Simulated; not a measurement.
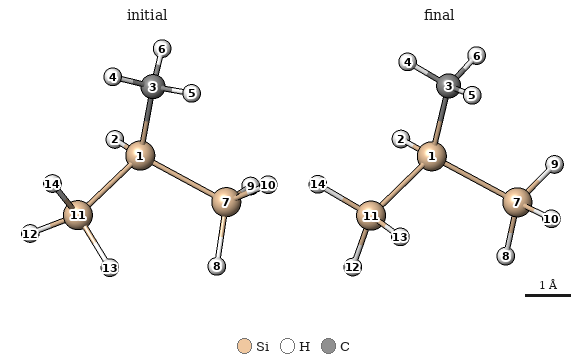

The structure of CH$_{10}$Si$_{3}$ before (left) and after (right) a relaxation, at one scale.

Style: ball-and-stick. Shown at a tilt.

The run prepares the start of a later molecular dynamics calculation, from a guessed geometry.

Level of theory: RKS B3LYP-D4/STO-3G. Settings: no spin polarisation; force threshold 0.02 eV/Å; at most 40 steps.

### Describe what moved and what it gained.

The energy falls by 20.1 kJ/mol in 18 accepted moves (20 points after the start). The largest force component goes from 0.69 to 0.0016 eV/Å. The line search rejected the trial steps at points 5, 6 of the run, counted from 0. The forces were under the threshold at step 7 (counted from 0), but the run went on from there. H13 moves most after the best rigid fit: 1.14 Å. Largest moves by element: H 1.14 Å, Si 0.22 Å, C 0.06 Å. Some distances before and after: Si1–Si11 2.218 → 2.257 Å, Si1–C3 1.870 → 1.887 Å, Si11–H13 1.460 → 1.445 Å, Si11–H12 1.460 → 1.445 Å. Bond angles that change, for instance: Si7–Si1–Si11 109.5° → 112.4°, H2–Si1–C3 109.4° → 107.2°, Si1–C3–H5 109.5° → 111.6°. Among other motions, groups turn about Si1–Si11 by about 45°, Si1–Si7 by about 35°, Si1–C3 by about 30°.

Limits of the set-up: STO-3G is a minimal basis, so the numbers are rough.

The B3LYP-D4/STO-3G relaxation behind this (14 atoms in its input) took 61 s on one thread of Arm Neoverse V1, with a peak memory of 0.12 GiB. Launch command: `dft run input.yaml --threads 1 --pin off --max-ram 2048MiB --backend cpu --events-out ev --progress --plain --runs-dir out`. The host was shared with other jobs. The program was a development build.
